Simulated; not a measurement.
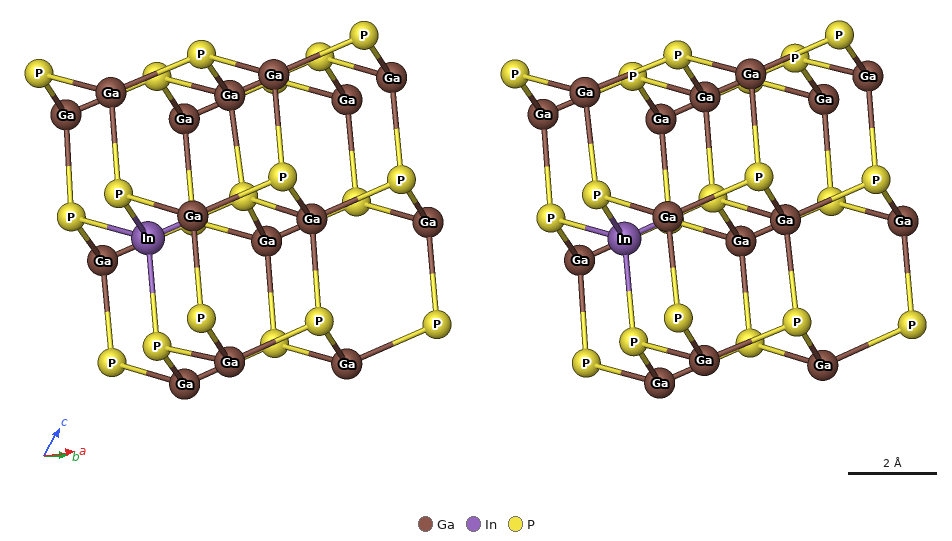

Two geometries of a defect cell of composition Ga₆₃InP₆₄ (cell charge +1), drawn at one scale. One is the start of a relaxation, the other its converged end. A ball-and-stick model of the atoms within 5.8 Å of the atom that moves most (axes of the cell of the calculation (origin shifted)), seen from a free direction.

Theory: DFT, PBEsol, PAW, plane waves. Set-up: plane-wave cutoff 420 eV; k-point mesh 1 × 1 × 1; mesh shifted by (0.25, 0.25, 0.25); collinear spin; atoms relaxed in a fixed cell; force threshold 0.03 eV/Å; at most 80 steps.

Question: Which geometry has the lower energy?

Answer: The left one is the relaxed one. The largest move is that of a P atom, 0.16 Å along [3 1 1]. Largest moves by element: P 0.16 Å, Ga 0.06 Å, In 0.02 Å. The cell doesn't change. Some distances before and after: In–P 2.338 → 2.489 Å, In–P 2.374 → 2.493 Å, Ga–P 2.403 → 2.338 Å, Ga–P 2.303 → 2.357 Å. Among the angles between lasting bonds that change: Ga–P–In 110.4° → 106.6°, Ga–P–Ga 108.3° → 112.0°, Ga–P–Ga 109.4° → 112.1°. The energy falls by 1.209 eV per cell of the calculation in 2 geometry steps. Largest force component: 1.5 eV/Å at the start, 0.025 eV/Å at the end. The program noted that the starting moments weren't kept. The run took 14 s on 1 × NVIDIA GB200 with 8 threads of Arm Neoverse-V2, peak memory 2.8 GiB.

Limits of the set-up: the cell is charged, on a uniform background, and energies carry no finite-size correction.
